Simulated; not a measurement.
**Run report: AlNH₄Cl₂, nudged elastic band**

- system: AlNH₄Cl₂
- method: RKS PBE-D4/6-31G*

One setting was made poor on purpose. It belongs to a series of runs on one base structure; here: band between the two ends. Figures and captions count atoms from 1; the log counts them from 0 in places.

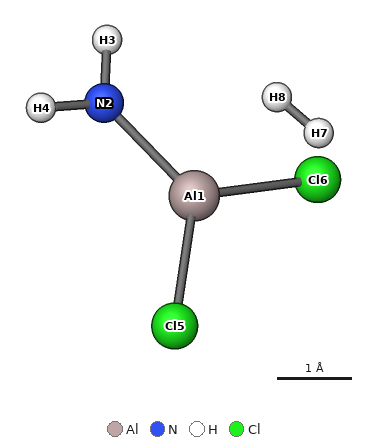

Fig. 1: The starting structure (ball-and-stick view, seen at a tilt; atoms are numbered from 1 in the order of the input). Sticks mark near contacts. Bond lengths as drawn: Al–Cl 2.11 Å, Al–N 1.77 Å, H–H 0.75 Å and H–N 1.02 Å.

### Input
```yaml
crystal:
  periodic: [false, false, false]
  atoms:
    - { symbol: Al, position_ang: [-0.011245, -0.187389, 0.354388] }
    - { symbol: "N", position_ang: [0.052473, -0.489075, 2.097672] }
    - { symbol: H, position_ang: [-0.749225, -0.769004, 2.660436] }
    - { symbol: H, position_ang: [0.905341, -0.452942, 2.653641] }
    - { symbol: Cl, position_ang: [1.75064, 0.285073, -0.699794] }
    - { symbol: Cl, position_ang: [-1.828134, -0.402922, -0.690101] }
    - { symbol: H, position_ang: [-0.573219, 2.6093, 0.348634] }
    - { symbol: H, position_ang: [-0.512631, 2.405859, 1.071525] }
basis:
  gaussian: { orbitals: "6-31G*" }
hamiltonian:
  xc: pbe
  dispersion: d4
neb:
  order_check: false
  images: 5
  f_tol: 0.05
  max_iterations: 60
  initial_path: linear
  final_atoms:
    - { symbol: Al, position_ang: [-0.17424028, 0.63620876, -0.03081605] }
    - { symbol: "N", position_ang: [-0.10171931, 0.28995996, 1.99708173] }
    - { symbol: H, position_ang: [-0.80318243, -0.41648093, 2.25827824] }
    - { symbol: H, position_ang: [0.82482172, -0.07551647, 2.25674053] }
    - { symbol: Cl, position_ang: [1.80522987, -0.04332798, -0.53908482] }
    - { symbol: Cl, position_ang: [-1.76812575, -0.72243595, -0.5315753] }
    - { symbol: H, position_ang: [-0.47050365, 2.19467102, -0.1682928] }
    - { symbol: H, position_ang: [-0.27828018, 1.13582159, 2.55406948] }
```

Run as:
```bash
dft run input.yaml --threads 1 --pin off --max-ram 2048MiB --backend cpu --events-out ev --progress --plain --runs-dir out
```

### Output
```
Engine: dft, aarch64-unknown-linux-gnu
Functional definition: PBE
  parameter kappa = 0.804
  parameter beta = 0.06672455060314922
  exchange = pbe_x(kappa = kappa, mu = beta*pi^2/3)
  correlation = pbe_c(beta = beta)
1022 factors; their error is unknown
mean field evaluation 1: about -33174.9317 eV, gradient 6.6e1 eV
mean field evaluation 2: about -33131.6910 eV, gradient 1.3e2 eV
mean field evaluation 4: about -33183.7290 eV, gradient 1.0e1 eV
mean field evaluation 8: about -33183.9877 eV, gradient 1.7e-1 eV
mean field evaluation 16: about -33183.9877 eV, gradient 3.6e-5 eV
mean field -33183.98774403 eV, -1219.4890566785 hartree, gradient 3.6e-5 eV, S^2 0.000000; 0 other end points of the search recorded, 0 dependent functions left out
the calculation of the forces begins
reference -33183.98778363 eV, -1219.4890581335 hartree; 29, 29 occupied and 51, 51 virtual orbitals, 1022 factors
1022 factors; their error is unknown
mean field evaluation 32: about -33184.9010 eV, gradient 3.7e-5 eV
mean field -33184.90100121 eV, -1219.5226182607 hartree, gradient 3.7e-5 eV, S^2 0.000000; 0 other end points of the search recorded, 0 dependent functions left out
[... from here on the field's lines of each further geometry are left out, up to the last ...]
NEB iter   1: max|band force component| = 3.495e0 eV/Å  barrier→ = 2.9806 eV  barrier← = 3.8994 eV  Δτ_max = 0.2000 Å  (183 SCF iters)
NEB iter   2: max|band force component| = 2.668e0 eV/Å  barrier→ = 1.7606 eV  barrier← = 2.6794 eV  Δτ_max = 0.2000 Å  (139 SCF iters)
NEB iter   3: max|band force component| = 4.638e0 eV/Å  barrier→ = 1.1642 eV  barrier← = 2.0830 eV  Δτ_max = 0.1008 Å  (140 SCF iters)
NEB iter   4: max|band force component| = 1.553e0 eV/Å  barrier→ = 0.9516 eV  barrier← = 1.8704 eV  Δτ_max = 0.2000 Å  (135 SCF iters)
NEB iter   5: max|band force component| = 2.822e0 eV/Å  barrier→ = 0.6850 eV  barrier← = 1.6038 eV  Δτ_max = 0.1011 Å  (135 SCF iters)
NEB iter   6: max|band force component| = 7.909e-1 eV/Å  barrier→ = 0.6357 eV  barrier← = 1.5545 eV  Δτ_max = 0.0535 Å  (134 SCF iters)
NEB iter   7: max|band force component| = 3.316e-1 eV/Å  barrier→ = 0.6150 eV  barrier← = 1.5338 eV  CI = image 3  Δτ_max = 0.0487 Å  (134 SCF iters)
NEB iter   8: max|band force component| = 1.795e-1 eV/Å  barrier→ = 0.6121 eV  barrier← = 1.5309 eV  CI = image 3  Δτ_max = 0.0280 Å  (128 SCF iters)
NEB iter   9: max|band force component| = 1.004e-1 eV/Å  barrier→ = 0.6118 eV  barrier← = 1.5306 eV  CI = image 3  Δτ_max = 0.0221 Å  (115 SCF iters)
the calculation of the forces begins
reference -33184.78987160 eV, -1219.5185343229 hartree; 29, 29 occupied and 51, 51 virtual orbitals, 1022 factors
1022 factors; their error is unknown
mean field evaluation 512: about -33183.4037 eV, gradient 7.8e-2 eV
mean field -33183.37111506 eV, -1219.4663959818 hartree, gradient 1.2e-5 eV, S^2 0.000000; 1 other end points of the search recorded, 0 dependent functions left out
the calculation of the forces begins
reference -33183.37115529 eV, -1219.4663974601 hartree; 29, 29 occupied and 51, 51 virtual orbitals, 1022 factors
NEB iter  10: max|band force component| = 2.128e-2 eV/Å  barrier→ = 0.6118 eV  barrier← = 1.5306 eV  CI = image 3  Δτ_max = 0.0000 Å  (239 SCF iters)
```

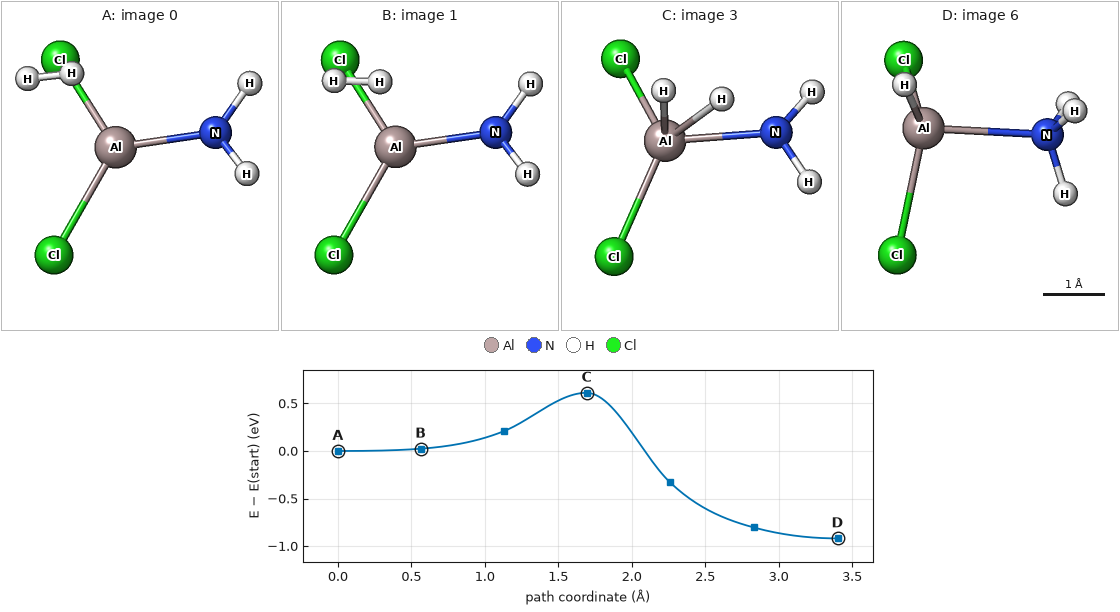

Fig. 2: Images of the last band (counted from 0; ball-and-stick, seen at a tilt) above the energy along the path; the line is a cubic interpolation that uses the forces. The highest image is number 3, 0.612 eV above the start and 1.531 eV above the end (the climbing image); the end lies 0.919 eV below the start. The path is 3.40 Å long. The band converged in 10 iterations.

```
Total energy: -33183.55607536 eV, -1219.4731931475 hartree
Atom 0 at    -0.098513     0.235389     0.147295 Å, force    -0.000009    -0.000455     0.000152 eV/Å
Atom 1 at    -0.059250     0.091345     2.028626 Å, force     0.000269    -0.000216     0.001574 eV/Å
Atom 2 at    -0.824223    -0.354473     2.544400 Å, force    -0.000231     0.000768    -0.001298 eV/Å
Atom 3 at     0.823123    -0.033213     2.534463 Å, force    -0.000210     0.000716    -0.001180 eV/Å
Atom 4 at     1.784146     0.192893    -0.812462 Å, force     0.000002     0.000066     0.000106 eV/Å
Atom 5 at    -1.838429    -0.512886    -0.790853 Å, force     0.000010     0.000063     0.000122 eV/Å
Atom 6 at    -0.428780     1.945833     0.647017 Å, force    -0.000056     0.000034     0.000650 eV/Å
Atom 7 at    -0.324074     1.434013     1.497915 Å, force     0.000224    -0.000976    -0.000127 eV/Å
Dipole moment:    -0.001093     0.030718     0.815583 e Å
this run last wrote the band of iteration 10 to [file]
```

### The last band as extended XYZ (Å, eV, eV/Å)
```
8
Properties=species:S:1:pos:R:3:forces:R:3 image=0 energy=-33184.16784
Al   -0.0112   -0.1874    0.3544    0.0008  -0.0031  -0.0027
N     0.0525   -0.4891    2.0977    0.0001   0.0022   0.0027
H    -0.7492   -0.7690    2.6604    0.0005  -0.0017  -0.0001
H     0.9053   -0.4529    2.6536   -0.0001  -0.0011   0.0012
Cl    1.7506    0.2851   -0.6998    0.0003   0.0018   0.0001
Cl   -1.8281   -0.4029   -0.6901   -0.0023   0.0003  -0.0005
H    -0.5732    2.6093    0.3486    0.0006   0.0007  -0.0090
H    -0.5126    2.4059    1.0715    0.0001   0.0009   0.0084
8
Properties=species:S:1:pos:R:3:forces:R:3 image=1 energy=-33184.14382
Al   -0.0309   -0.0999    0.3033    0.0055  -0.0287   0.0015
N     0.0243   -0.3452    2.0583    0.0087  -0.0442   0.0158
H    -0.7753   -0.6310    2.6207   -0.0010  -0.0262   0.0068
H     0.8772   -0.3082    2.6137    0.0109  -0.0240   0.0069
Cl    1.7365    0.3232   -0.7644   -0.0015  -0.0003   0.0094
Cl   -1.8362   -0.3744   -0.7495    0.0017   0.0003   0.0093
H    -0.5164    2.3939    0.5238   -0.0114   0.0575  -0.0241
H    -0.4451    2.0405    1.1905   -0.0128   0.0657  -0.0258
8
Properties=species:S:1:pos:R:3:forces:R:3 image=2 energy=-33183.96044
Al   -0.0594    0.0415    0.2579    0.0489  -0.2488   0.1073
N    -0.0155   -0.1371    2.0397    0.0438  -0.2235   0.0175
H    -0.8022   -0.4918    2.5802    0.0139  -0.1068   0.0681
H     0.8522   -0.1689    2.5717    0.0279  -0.1041   0.0681
Cl    1.7434    0.3007   -0.8072   -0.0375   0.0634   0.0214
Cl   -1.8380   -0.3976   -0.7888    0.0112   0.0729   0.0212
H    -0.4640    2.1265    0.6381   -0.0390   0.1983  -0.0544
H    -0.3825    1.7257    1.3049   -0.0692   0.3485  -0.2492
8
Properties=species:S:1:pos:R:3:forces:R:3 image=3 energy=-33183.55604
Al   -0.0985    0.2354    0.1473    0.0000  -0.0005   0.0002
N    -0.0592    0.0913    2.0286    0.0003  -0.0002   0.0016
H    -0.8242   -0.3545    2.5444   -0.0002   0.0008  -0.0013
H     0.8231   -0.0332    2.5345   -0.0002   0.0007  -0.0012
Cl    1.7841    0.1929   -0.8125    0.0000   0.0001   0.0001
Cl   -1.8384   -0.5129   -0.7909    0.0000   0.0001   0.0001
H    -0.4288    1.9458    0.6470   -0.0001   0.0000   0.0006
H    -0.3241    1.4340    1.4979    0.0002  -0.0010  -0.0001
8
Properties=species:S:1:pos:R:3:forces:R:3 image=4 energy=-33184.49883
Al   -0.1305    0.3936    0.0148   -0.1016   0.5089  -0.3837
N    -0.0790    0.1942    2.0201   -0.0415   0.2126  -0.0428
H    -0.8397   -0.2772    2.5266   -0.0242   0.1025  -0.0939
H     0.8092    0.0443    2.5161   -0.0171   0.1036  -0.0938
Cl    1.8142    0.0829   -0.7873    0.0608  -0.1791   0.0300
Cl   -1.8259   -0.6261   -0.7644    0.0113  -0.1887   0.0303
H    -0.4328    1.9583    0.4011   -0.0153   0.0601  -0.5756
H    -0.2816    1.2289    1.8694    0.1277  -0.6198   1.1297
8
Properties=species:S:1:pos:R:3:forces:R:3 image=5 energy=-33184.97181
Al   -0.1538    0.5132   -0.0349   -0.0198   0.1001  -0.0380
N    -0.0911    0.2544    2.0050   -0.0070   0.0366  -0.0130
H    -0.8266   -0.3275    2.4269    0.0127  -0.0518  -0.0808
H     0.8140   -0.0074    2.4169    0.0067  -0.0531  -0.0807
Cl    1.8109   -0.0209   -0.7016   -0.0060  -0.0645   0.0594
Cl   -1.7818   -0.7209   -0.6800    0.0304  -0.0573   0.0592
H    -0.4570    2.0739    0.1117   -0.0195   0.0939  -0.2077
H    -0.2807    1.2341    2.2523    0.0025  -0.0039   0.3015
8
Properties=species:S:1:pos:R:3:forces:R:3 image=6 energy=-33185.08664
Al   -0.1683    0.5900   -0.0420    0.0023  -0.0035  -0.0057
N    -0.1080    0.3367    2.0000    0.0088  -0.0192   0.0153
H    -0.8104   -0.3579    2.2888   -0.0081   0.0101  -0.0106
H     0.8173   -0.0154    2.2817    0.0003   0.0116  -0.0104
Cl    1.8149   -0.1096   -0.5066   -0.0032  -0.0008  -0.0004
Cl   -1.7578   -0.7920   -0.4900    0.0026  -0.0001   0.0011
H    -0.4651    2.1402   -0.2522    0.0001  -0.0016   0.0032
H    -0.2887    1.2069    2.5167   -0.0028   0.0034   0.0076
```

### Results in brief

```csv
quantity,value
outcome,converged
"highest image above the start",0.612 eV
"highest image above the end",1.531 eV
hardware,"1 thread of Arm Neoverse V1, 24 GiB of memory available, shared host"
wall time,2.6 min
peak memory,0.14 GiB
```

### Remarks

A deliberately poor setting: straight start. Whether the highest image is a saddle point, and of what order, was not checked.
